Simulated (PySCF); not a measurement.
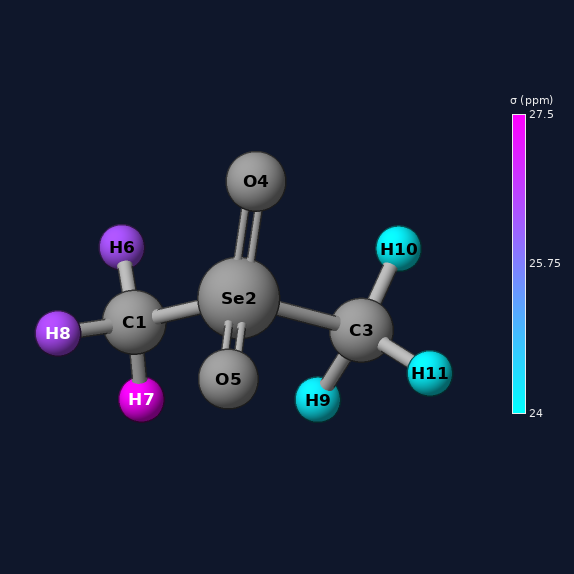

Atoms are coloured by their isotropic NMR shieldings (H only, the others grey). Geometry: a distorted geometry made from a computed GFN2-xTB structure, not a minimum. Properties computed with GIAO PBE0/pcSseg-1 NMR shielding, non-relativistic, gas phase (PySCF 2.14.0).

List the isotropic NMR shieldings of the H atoms.

```tsv
atom	σ (ppm)
H6	26.35
H7	27.44
H8	26.44
H9	24.22
H10	24.13
H11	24.15
```

Run time: the PBE0/pcSseg-1 NMR shielding run behind this (11 atoms in its input) took 17 s of wall time on one thread (processor not recorded).
